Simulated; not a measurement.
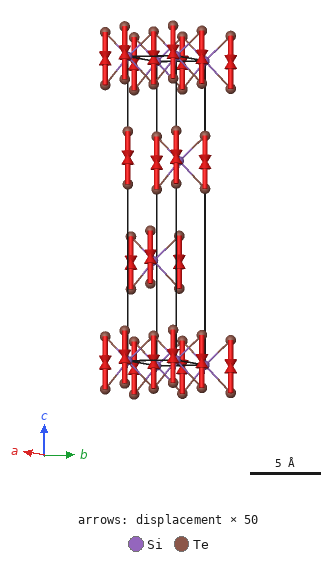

This is a relaxation of a crystal of SiTe2 (built on the 3R (MoS2) bulk type). The starting structure is drawn; red arrows show the displacements (the part carried along by the change of the cell is left out), 50 times their true length.

Style: ball-and-stick. Shown: the conventional cell (3 times the calculation's cell), from a free direction. Lengths and directions refer to the drawn axes.

Level of theory: DFT, r2SCAN+rVV10, plane waves, PAW.

Input file:
```yaml
crystal:
  lattice:
    - [1.7486233913, 1.0095681857, 7.3573945151]
    - [-1.7486233913, 1.0095681857, 7.3573945151]
    - [0.0, -2.0191363713, 7.3573945151]
  atoms:
    - { symbol: Si, position: [0.0001108024, 0.0001108024, 0.0001108024] }
    - { symbol: Te, position: [0.4199153579, 0.4199153579, 0.4199153579] }
    - { symbol: Te, position: [0.2466405065, 0.2466405065, 0.2466405065] }
kpoints:
  mp_grid: { grid: [8, 8, 8] }
hamiltonian:
  xc: r2scan
  dispersion: rvv10
scf:
  occupations: { method: fermi_dirac, width: 0.03 }
relax:
  f_tol: 0.01
  cell: {}
  max_steps: 120
```

Run as
```bash
dft run input.yaml --threads 2 --pin off --max-ram 2211MiB --backend cpu --events-out ev --progress --plain --runs-dir out
```

**Atoms of which element are displaced furthest, and by how much?**

Tellurium: up to 0.045 Å, against 0.001 Å for silicon.

**What happened in the run?**

The energy falls by 10.2 meV per atom in 3 accepted moves (5 points after the start). The largest force component goes from 0.083 to 0.0038 eV/Å. Pressure: 1.55 GPa at the start and −0.01 GPa at the end. The line search rejected the trial step at point 1 of the run. The SCF was repeated once at an unchanged geometry on a basis and grid sized afresh for the cell, which shifted the energy by 0.2 meV per atom at most. Te2 moves most relative to the cell: 0.045 Å along +c. Largest moves by element: Te 0.045 Å, Si 0.001 Å. The volume changes by +4.8 %, with a = b 3.497 → 3.576 Å (+2.3 %), c 22.072 → 22.120 Å (+0.2 %). Near-neighbour distances that change, for instance: Si1–Te3 2.783 → 2.790 Å, Si1–Te2 2.778 → 2.784 Å. Bond angles that change, for instance: Te2–Si1–Te3 86.9° → 84.4°. The space group stays R3m (No. 160). The run took 110 s on 2 threads of Arm Neoverse V1, on a shared host, peak memory 0.65 GiB.
